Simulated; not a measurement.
```xyz
13

B    -0.7205    0.8680    0.3844
N     0.0867   -0.3412    0.8326
C    -0.2418   -1.6711    0.3796
H    -0.6860    1.8069    1.1265
H    -1.7248    0.6317   -0.2260
H     0.5829    0.5156   -0.1883
As    0.4478    1.8467   -1.4197
H     0.5564   -0.2820    1.7210
H    -0.3492   -1.6669   -0.7090
H     0.5513   -2.3777    0.6325
H    -1.1869   -2.0335    0.8018
H     1.8974    2.0068   -0.9734
H     0.7869    0.6968   -2.3620
```

A transition-state structure; geometry: PBE0-D4/def2-TZVP.

The calculation used an electronic-structure code, RKS PBE0-D4/def2-TZVPP.

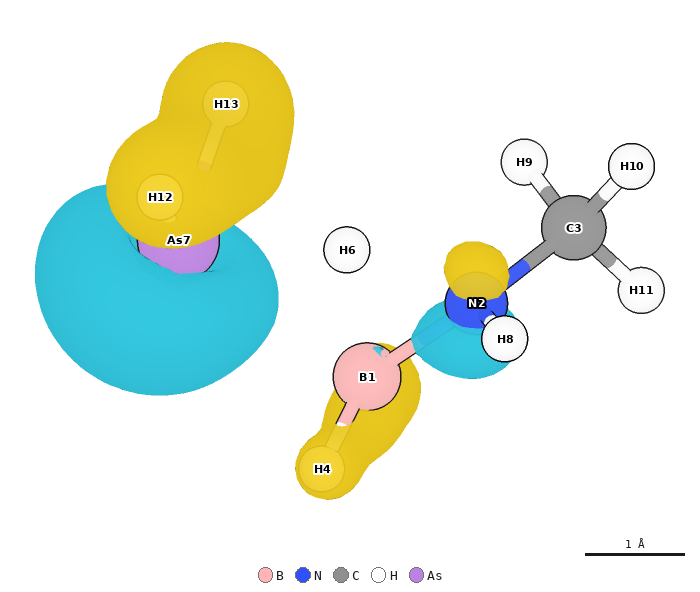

CH$_{6}$BN···H···AsH$_{2}$. The HOMO−1 at ±0.15 Å⁻³ᐟ² (yellow and cyan are the two phases), seen across its widest extent.

> Describe this orbital and give its energy.

It lies mainly on As7 (about 60 %), H12 (about 10 %), H13 (about 10 %) and B1 (about 5 %). Its energy is −7.84 eV.

The PBE0-D4/def2-TZVPP run behind this (13 atoms in its input) needed 1.7 s of wall time on 8 threads of Arm Neoverse V2. The host was shared, so the time is rough. The program was a development build.
